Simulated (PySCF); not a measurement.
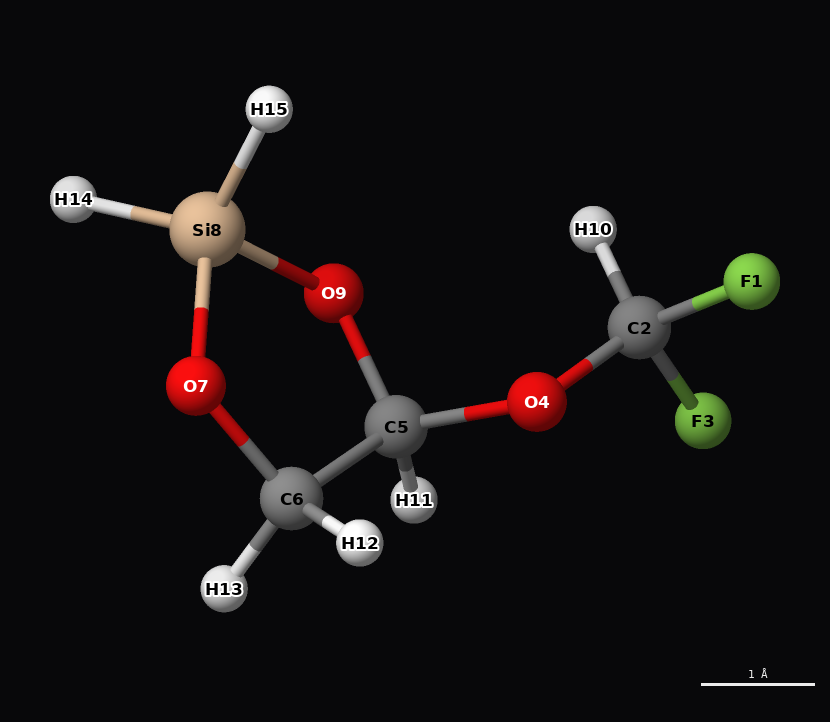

The view is orthographic, and the bar gives the scale. Computed geometry: GFN2-xTB optimisation. No frequency run is at hand to confirm it as a minimum.

Write Cartesian coordinates in Å in the frame of the picture: x to the right, y up, z towards the viewer, origin at the mean of the atomic positions.

```xyz
15
C3H6F2O3Si
F    3.12   0.72   0.32
C    2.13   0.31  -0.47
F    2.69  -0.52  -1.39
O    1.22  -0.35   0.29
C   -0.03  -0.57  -0.36
C   -0.96  -1.21   0.70
O   -1.80  -0.21   1.18
Si  -1.70   1.18   0.32
O   -0.58   0.61  -0.77
H    1.72   1.18  -1.01
H    0.13  -1.22  -1.23
H   -0.35  -1.60   1.52
H   -1.55  -2.01   0.25
H   -2.89   1.44  -0.47
H   -1.15   2.24   1.13
```

Timing: the TDDFT B3LYP/def2-SVPD run behind this (15 atoms in its input) took 56 s (wall time) on one thread (processor not recorded).
